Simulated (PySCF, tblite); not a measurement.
# C6H13BGaN: geometry, infrared bands and NMR shifts, part 2 of 2

tblite 0.8.0 and PySCF 2.14.0. Atoms count from 0. Earlier steps stand in the parts before.

### Step 3. Vibrational analysis with GFN2-xTB

What the job is given:

```
{"job": {"kind": "ir", "xc": "GFN2-xTB", "basis": "xTB"}, "charge": 0, "multiplicity": 1}
C     -3.006133    -0.893156    -0.529833
C     -1.871720    -0.688692     0.140645
C     -0.622170    -1.321790    -0.303098
C      0.591435    -0.941144     0.126164
B      2.021139    -1.351656    -0.122173
C      2.933449    -0.420911    -1.032656
Ga     0.174203     0.704032     1.271927
N      0.168035     2.202704    -0.392208
C     -1.800705     0.200602     1.355737
H     -3.938193    -0.442337    -0.229773
H     -3.041854    -1.529703    -1.399899
H     -0.745563    -2.104956    -1.047027
H      2.506788    -2.250311     0.460081
H      3.383443     0.339991    -0.389231
H      2.379161     0.101148    -1.813766
H      3.754683    -0.955873    -1.503691
H      1.166487     1.558628     2.165345
H     -0.463919     1.859111    -1.112940
H     -0.123534     3.142095    -0.130969
H      1.102607     2.255952    -0.792578
H     -2.577509     0.968783     1.323488
H     -2.000541    -0.413130     2.243935
```

The log of the run:

```text
mode    cm-1     km/mol
  1      33.5      5.35
  2      45.0      0.44
  3      61.9      5.63
  4      96.4      2.68
  5     106.1      1.09
  6     107.5      2.93
  7     128.8      0.66
  8     146.5      0.41
  9     203.3      2.26
 10     248.8     14.69
 11     253.1     27.21
 12     341.3      4.23
 13     352.6     20.99
 14     358.4     33.18
 15     423.4     10.33
 16     452.4    152.91
 17     460.7     57.73
 18     470.4     26.05
 19     510.8     24.12
 20     538.8    141.51
 21     598.4     47.57
 22     609.8     37.70
 23     636.1     70.59
 24     689.4      9.78
 25     824.1     21.23
 26     833.9      9.97
 27     851.2     71.04
 28     857.9     25.69
 29     872.6     30.91
 30     947.4     17.52
 31     965.5     26.01
 32     978.4      8.91
 33    1066.7      2.99
 34    1094.4     12.76
 35    1157.5    196.97
 36    1198.4    245.87
 37    1254.8     23.70
 38    1273.2      2.31
 39    1369.8      7.89
 40    1416.4      1.95
 41    1434.6      7.95
 42    1484.4      8.67
 43    1490.8     21.54
 44    1492.8     14.76
 45    1506.6      5.53
 46    1536.6    804.39
 47    1613.8     25.07
 48    1660.2     30.32
 49    2576.2    186.83
 50    2877.4     38.84
 51    2936.8     48.72
 52    2956.5     29.99
 53    2976.7     99.64
 54    2984.8     54.03
 55    3031.7     51.27
 56    3081.2     43.80
 57    3105.6     57.18
 58    3356.3     31.81
 59    3375.5      9.82
 60    3382.4      9.37
```

The strongest bands and the atoms that carry them (share of the mass-weighted mode):

```
cm⁻¹  km/mol                                  atoms
 452   152.9                               H16 32 %
 539   141.5                     H16 62 %, H17 10 %
 851    71.0  H11 28 %, C2 12 %, H13 11 %, H10 10 %
1158   197.0                      B4 46 %, H12 15 %
1198   245.9  H17 29 %, H19 28 %, H18 27 %, N7 16 %
1537   804.4                               H16 93 %
2576   186.8                               H12 92 %
2977    99.6                               H11 92 %
```

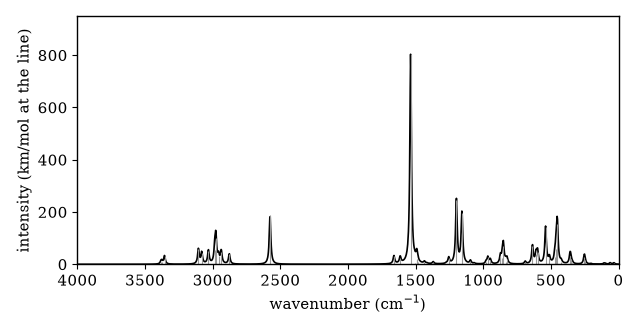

The infrared spectrum from these modes, unscaled. Lines are broadened to a width of 14 cm⁻¹ (Lorentzian).

### Step 4. Shielding tensors: PBE0/pcSseg-1

Settings changed since step 3:

```diff
@@ -1,2 +1,2 @@
-{"job": {"kind": "ir", "xc": "GFN2-xTB", "basis": "xTB"}, "charge": 0, "multiplicity": 1}
+{"job": {"kind": "nmr", "xc": "PBE0", "basis": "pcSseg-1"}, "charge": 0, "multiplicity": 1}
 C     -3.006133    -0.893156    -0.529833
```

Level: GIAO PBE0/pcSseg-1 NMR shielding, non-relativistic, gas phase.

The log of the run:

```text
coarse grid: 80936 points
cycle   1  E = -2239.8657153945  dE =  2.975e-01  |g| = 1.077e+00  |ddm| = 4.348e+00
cycle   2  E = -2239.7937209457  dE =  7.199e-02  |g| = 1.257e+00  |ddm| = 1.553e+00
cycle   3  E = -2240.0114790968  dE = -2.178e-01  |g| = 1.224e-01  |ddm| = 9.672e-01
cycle   4  E = -2240.0130440848  dE = -1.565e-03  |g| = 7.918e-02  |ddm| = 1.586e-01
cycle   5  E = -2240.0146560402  dE = -1.612e-03  |g| = 1.608e-02  |ddm| = 8.909e-02
cycle   6  E = -2240.0147217878  dE = -6.575e-05  |g| = 4.039e-03  |ddm| = 2.275e-02
cycle   7  E = -2240.0147256422  dE = -3.854e-06  |g| = 1.154e-03  |ddm| = 4.440e-03
final grid: 172576 points
cycle   8  E = -2240.0148045961  dE =  3.252e-07  |g| = 1.829e-03  |ddm| = 4.541e-03
cycle   9  E = -2240.0148027991  dE =  1.797e-06  |g| = 3.212e-03  |ddm| = 4.561e-03
cycle  10  E = -2240.0148054355  dE = -2.636e-06  |g| = 1.910e-04  |ddm| = 2.981e-03
cycle  11  E = -2240.0148054450  dE = -9.518e-09  |g| = 2.188e-05  |ddm| = 2.240e-04
cycle  12  E = -2240.0148054451  dE = -1.037e-10  |g| = 9.583e-06  |ddm| = 2.764e-05
converged SCF energy = -2240.0148054451

GIAO shielding tensors (ppm)
atom      isotropic    diamagn.    paramagn.     s11        s22        s33       span
  0 C       71.827     250.887    -179.060    -27.159     94.432    148.207    175.366
  1 C       24.100     261.741    -237.640    -88.800     20.410    140.691    229.491
  2 C       40.712     252.147    -211.435    -48.300     39.672    130.766    179.066
  3 C       -3.449     266.187    -269.636    -63.415    -54.735    107.803    171.218
  4 B       28.506     193.031    -164.525    -42.801      2.178    126.142    168.942
  5 C      174.561     253.258     -78.697    158.094    178.883    186.705     28.610
  6 Ga    1437.653    2637.717   -1200.064   1261.923   1427.069   1623.967    362.043
  7 N      237.629     318.462     -80.833    226.700    235.121    251.066     24.366
  8 C      166.460     253.034     -86.574    157.112    162.341    179.928     22.816
  9 H       26.393      30.369      -3.975     23.649     24.525     31.006      7.357
 10 H       26.516      31.730      -5.215     23.422     24.958     31.167      7.745
 11 H       24.557      34.517      -9.960     21.944     24.147     27.579      5.634
 12 H       23.898      30.402      -6.505     19.050     25.836     26.807      7.757
 13 H       30.980      30.829       0.152     26.477     30.835     35.629      9.152
 14 H       31.226      34.116      -2.890     27.335     32.318     34.025      6.690
 15 H       30.475      28.429       2.045     26.624     27.637     37.163     10.539
 16 H       26.127      28.597      -2.469     20.467     21.318     36.598     16.131
 17 H       29.921      32.907      -2.987     23.085     28.309     38.368     15.283
 18 H       30.174      29.636       0.538     23.681     25.285     41.555     17.874
 19 H       30.005      31.939      -1.935     23.054     26.819     40.141     17.087
 20 H       30.126      32.480      -2.354     26.507     28.385     35.487      8.980
 21 H       30.065      30.283      -0.218     25.157     27.211     37.828     12.671
```

It took 82 s on 1 thread of Arm Neoverse V1, shared host; peak memory 1.1 GiB.

Shifts follow as δ = σ(reference) − σ, with reference shieldings (ppm) from runs at the same level and on the same kind of geometry: 1H TMS 31.72, 13C TMS 186.9, 15N NH3 267.7, 11B BF3·OEt2 100.1. The references are single molecules in the gas phase, so shifts against H2O, NH3, PH3, H3PO4 or CFCl3 are not on the usual liquid scales and can be off by tens of ppm. Atoms listed in one row are averaged.

```
        atoms                                              environment  σ (ppm)  δ (ppm)
           C3                          fully substituted alkene carbon     -3.4    190.4
           C1                          fully substituted alkene carbon     24.1    162.8
           C2                                                alkene CH     40.7    146.2
           C0                                     terminal =CH2 carbon     71.8    115.1
           C8                             allylic sp3 CH2 bonded to Ga    166.5     20.5
           C5                                methyl carbon bonded to B    174.6     12.4
          H12                        hydrogen on a boron bonded to 2 C    23.90     7.82
          H11                                 hydrogen on an alkene CH    24.56     7.16
          H16  hydrogen on a Ga bonded to 2 C, N, in a 5-membered ring    26.13     5.59
           H9                       hydrogen on a terminal =CH2 carbon    26.39     5.32
          H10                       hydrogen on a terminal =CH2 carbon    26.52     5.20
H17, H18, H19           hydrogen on a donor nitrogen of a Lewis adduct    30.03     1.68
          H21              hydrogen on an allylic sp3 CH2 bonded to Ga    30.07     1.65
          H20              hydrogen on an allylic sp3 CH2 bonded to Ga    30.13     1.59
H13, H14, H15                  hydrogen on a methyl carbon bonded to B    30.89     0.82
           B4                                   boron bonded to 2 C, H     28.5     71.6
          Ga6             Ga bonded to 2 C, N, H, in a 5-membered ring     1438        –
           N7                         donor nitrogen of a Lewis adduct    237.6     30.1
```

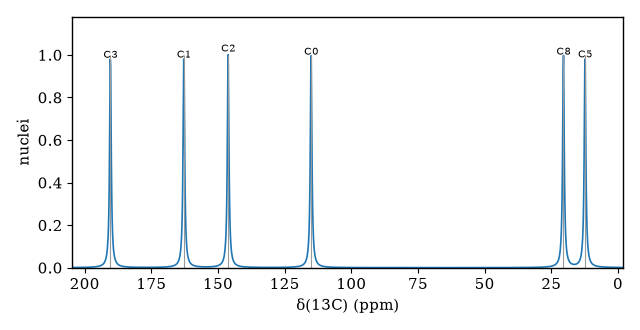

13C lines at the computed shifts, without couplings. Lines are broadened to a width of 0.71 ppm (Lorentzian).

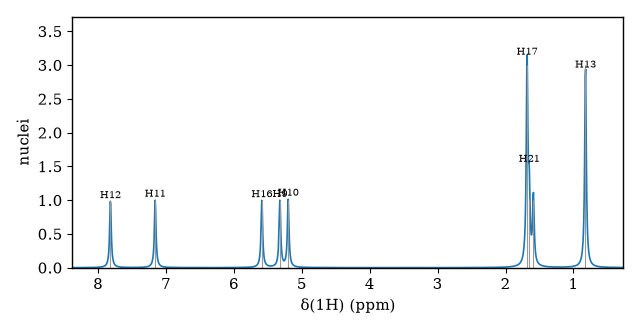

1H lines at the computed shifts, without couplings. Lines are broadened to a width of 0.03 ppm (Lorentzian).

Charges from the same density, by scheme (e):

```
atoms  Mulliken    IAO  Hirshfeld  ESP fit
   C0     -0.08  -0.36      -0.13    -0.69
   C1     -0.40   0.02      -0.01     0.49
   C2      0.02  -0.15      -0.07    -0.36
   C3     -0.67  -0.35      -0.18    -0.34
   B4      0.35   0.14       0.13     0.52
   C5     -0.53  -0.57      -0.20    -0.55
  Ga6      0.84   0.55       0.35     0.53
   N7     -0.49  -0.59      -0.18    -0.51
   C8     -0.48  -0.54      -0.20    -0.69
```

ESP fit charges:

C0 -0.69; C1 0.49; C2 -0.36; C3 -0.34; B4 0.52; C5 -0.55; Ga6 0.53; N7 -0.51; C8 -0.69; H9 0.22; H10 0.20; H11 0.16; H12 -0.19; H13 0.11; H14 0.11; H15 0.12; H16 -0.24; H17 0.25; H18 0.27; H19 0.25; H20 0.16; H21 0.18

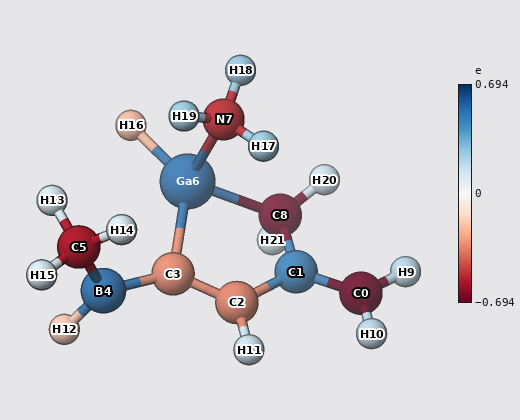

ESP fit charges, as colours on the atoms.

Mayer bond orders: C0–C1 1.90, C1–C2 1.07, C2–C3 1.75, C3–B4 1.12, B4–C5 0.99, C3–Ga6 0.62, Ga6–N7 0.29, Ga6–C8 0.80, C8–C1 1.02.

Ring of atoms C1, C2, C3, Ga6, C8: NICS(0) -1.2, NICS(1) -3.3, NICS(1)zz -3.1 ppm (means of both faces).

### Step 5. What came out

What follows sums up all 2 parts.

```
                                                              quantity                                                     value
                             strongest single infrared mode (GFN2-xTB)                                     1537 cm⁻¹, 804 km/mol
                                          zero-point energy (GFN2-xTB)                                            105.4 kcal/mol
                                13C shifts against TMS (PBE0/pcSseg-1)                190.4, 162.8, 146.2, 115.1, 20.5, 12.4 ppm
1H shifts against TMS (PBE0/pcSseg-1, means over atoms taken as alike)  7.82, 7.16, 5.59, 5.32, 5.20, 1.68, 1.65, 1.59, 0.82 ppm
                           11B shifts against BF3·OEt2 (PBE0/pcSseg-1)                                                  71.6 ppm
                                15N shifts against NH3 (PBE0/pcSseg-1)                                                  30.1 ppm
                                      shieldings of Ga (PBE0/pcSseg-1)                                            Ga6 1437.7 ppm
```

In words: Relaxing lowered the energy by 1.000 eV in 261 steps; the close pair that moved most is Ga6–N7, from 1.907 to 2.240 Å. All 60 modes are real, so the xTB geometry is a minimum. The strongest single mode, at 1537 cm⁻¹, moves mainly H16. GFN2-xTB is a fitted tight-binding method: band positions and strengths are rough. Its intensities can rank the bands wrongly. At PBE0/pcSseg-1: Shielding is most anisotropic at Ga6 (span 362 ppm, paramagnetic term -1200 ppm). Spin-orbit coupling is left out, which matters for shieldings and couplings at and beside the heavy atoms.
